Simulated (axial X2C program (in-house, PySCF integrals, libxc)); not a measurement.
## RaIn: relativistic diatomic calculation

RaIn, single determinant with M_S = 1/2 and |Λ| = 1. Computed at this level: PBE0, spin-free X2C-1e, Ra dyall-v2z, In dyall-v2z (cores contracted) (axial X2C program (in-house, PySCF integrals, libxc)).

Input:
```
{"zs": [88, 49], "q": 0, "bas": ["dyall-v2z", "dyall-v2z"], "levels": ["PBE0", "HF", "r2SCAN", "PBE"], "cc": false, "r0": 3.43, "npts": 10, "nst": 2, "ntry": 6}
```

The line is the task of a batch: nuclear charges, charge, bases, the levels to run, a first guess of the distance and further settings. This report covers PBE0 without spin-orbit coupling. The log is that of the reference distance 3.72 Å, started from orbitals converged before.

Hardware: 1 CPU thread, shared host.

The run was one of a batch that the task file lists, launched with:
```bash
python <driver script> task.json out
```

Output:
```
spin-free X2C-1e  PBE0
basis functions 217  fitting functions 1208  grid points 5809
iter        total energy     max residual
   1     -30862.224280561     1.03e-05
   2     -30862.224280575     9.78e-06
   3     -30862.224280583     4.82e-06
   4     -30862.224280587     3.06e-06
   5     -30862.224280590     8.60e-07
   6     -30862.224280590     2.51e-07
converged
one-electron -43313.04132714  Coulomb 12445.98138984  exact exchange -149.87754320  xc functional -458.67715855  nuclear repulsion 613.39035846
```

The points of the curve:

```
R (Å)    E (hartree)  dipole (D; origin at the first atom, positive when the second is positive)  highest filled (eV)  lowest empty (eV)
3.236  −30862.215254                                                                       −2.74                −3.70              −2.32
3.385  −30862.220724                                                                       −2.97                −3.57              −2.21
3.497  −30862.222966                                                                       −3.11                −3.49              −2.14
3.608  −30862.224045                                                                       −3.21                −3.43              −2.08
3.720  −30862.224281                                                                       −3.29                −3.37              −2.03
3.850  −30862.223786                                                                       −3.34                −3.32              −1.98
3.980  −30862.222764                                                                       −3.36                −3.28              −1.94
4.148  −30862.220989                                                                       −3.33                −3.25              −1.90
4.352  −30862.218570                                                                       −3.23                −3.23              −1.92
4.650  −30862.215179                                                                       −2.99                −3.23              −1.93
```

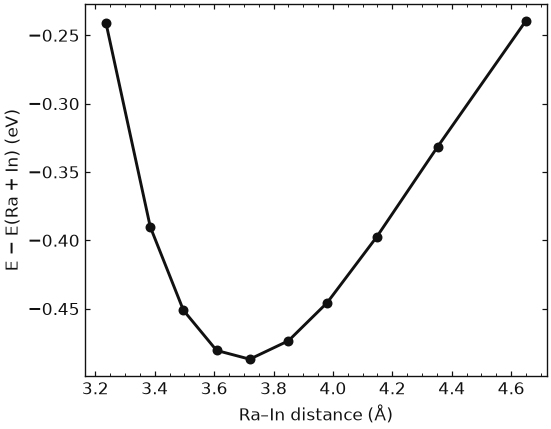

**Figure 1.** Energy at 10 bond lengths, for one set of occupations held fixed; the line joins the points. A polynomial of degree 6 through 9 points gives rₑ = 3.700 Å, ωₑ = 70.80 cm⁻¹, ωₑxₑ = 0.24 cm⁻¹ and Bₑ = 0.01616 cm⁻¹. The minimum lies 0.49 eV below Ra + In, each computed as one determinant at the same level.

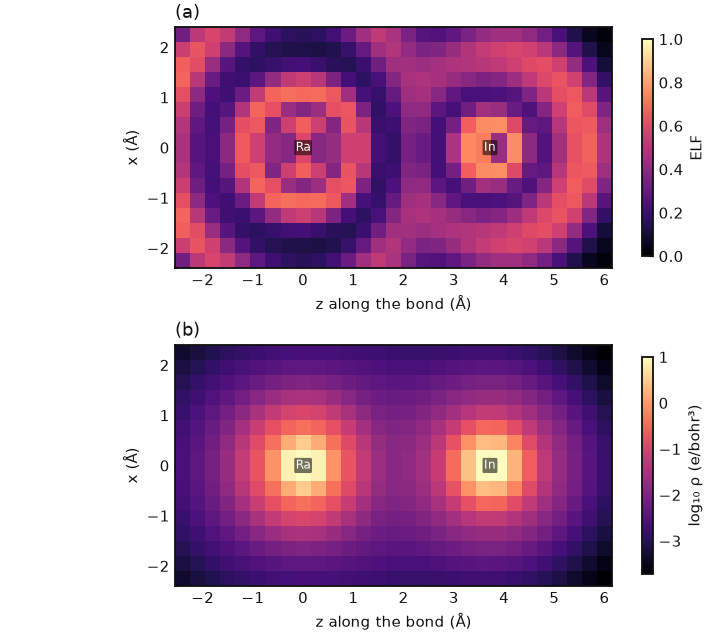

**Figure 2.** (a) electron localisation function; (b) electron density on a logarithmic scale, in a plane that holds the axis, at 3.72 Å, on points 0.3 Å apart (one half computed, the other mirrored); the structure near the nuclei is finer than these points.

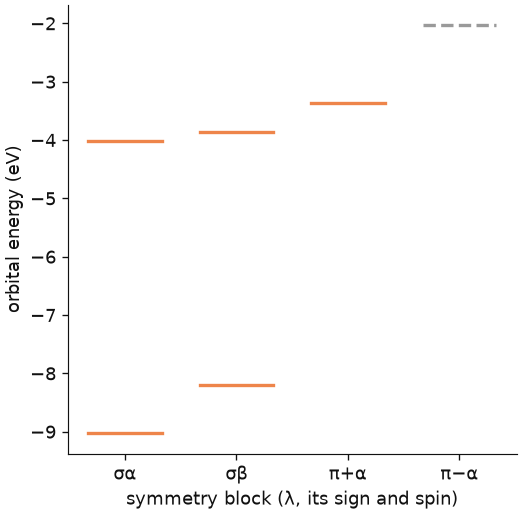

**Figure 3.** Orbital energies near the frontier at 3.72 Å, filled (solid) and empty (dashed); a label such as π−α means λ = −1 and α spin. The highest filled orbital (π+α; 80 % In p, 12 % Ra d) lies at −3.37 eV, the lowest empty one (π−α; 74 % In p, 15 % Ra d) at −2.03 eV.

Results in brief:

| quantity | value |
| --- | --- |
| outcome | converged |
| bond length rₑ | 3.700 Å |
| ωₑ | 70.80 cm⁻¹ |
| energy at the minimum | −30862.22429 hartree |
| depth below the fragments | 0.49 eV |
| largest ⟨S²⟩ along the curve | 0.92 |
| wall time | 17 s |

Remarks:

⟨S²⟩ reaches 0.92 where a pure state of this multiplicity has 0.75, so the determinant is spin-contaminated.
